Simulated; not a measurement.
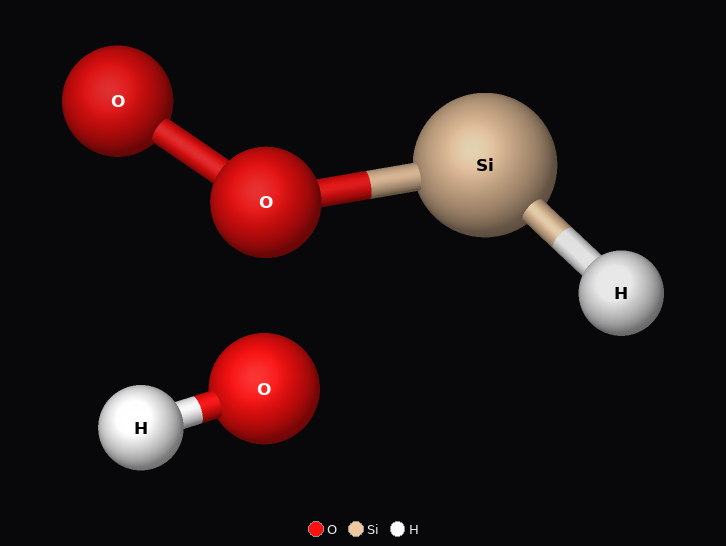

The picture shows the input geometry.

Input file:

```yaml
crystal:
  periodic: [false, false, false]
  atoms:
    - {symbol: O, position_ang: [-0.308582, -1.484131, 0.982660]}
    - {symbol: Si, position_ang: [-1.379327, 0.681557, -0.037474]}
    - {symbol: O, position_ang: [1.130272, 0.210068, -0.434666]}
    - {symbol: O, position_ang: [-0.203335, -0.371486, 0.280276]}
    - {symbol: H, position_ang: [1.920883, -0.325729, -0.325346]}
    - {symbol: H, position_ang: [-1.032742, 1.815668, -0.818545]}
basis:
  gaussian: {orbitals: def2-SVP}
hamiltonian: {xc: pbe, dispersion: d4}
relax: {f_tol: 0.03, max_steps: 250}
```

It was started with:

```sh
dft run in.yaml --threads 2 --pin off --events-out ev --progress --plain --max-ram 4352MiB
```

What the program printed (its end):

```
mean field -14026.58569404 eV, -515.4675166949 hartree, gradient 5.3e-6 eV, S^2 0.000000; 2 other end points of the search recorded, 0 dependent functions left out
the calculation of the forces begins
reference -14026.58572176 eV, -515.4675177135 hartree; 20, 20 occupied and 50, 50 virtual orbitals, 741 factors
Total energy: -14026.68780855 eV, -515.4712693336 hartree
Atom 0 at    -0.054940    -1.416148     0.872299 Å, force    -0.008724     0.001359     0.001703 eV/Å
Atom 1 at    -1.678532     0.713457     0.024724 Å, force    -0.001894    -0.002600     0.002110 eV/Å
Atom 2 at     1.214685     0.286333    -0.504175 Å, force     0.003728     0.004734    -0.003876 eV/Å
Atom 3 at    -0.225161    -0.303185     0.244824 Å, force     0.007820    -0.000964    -0.001818 eV/Å
Atom 4 at     1.749393    -0.478032    -0.186081 Å, force    -0.000796    -0.000999     0.000844 eV/Å
Atom 5 at    -0.878276     1.723522    -0.804686 Å, force    -0.000134    -0.001529     0.001035 eV/Å
Dipole moment:    -0.153571     0.180934    -0.067522 e Å
```

Run time: the run behind this (6 atoms in its input) took 9.5 s of wall time on 2 threads of Arm Neoverse V2. The host was shared, and the program was a development build.
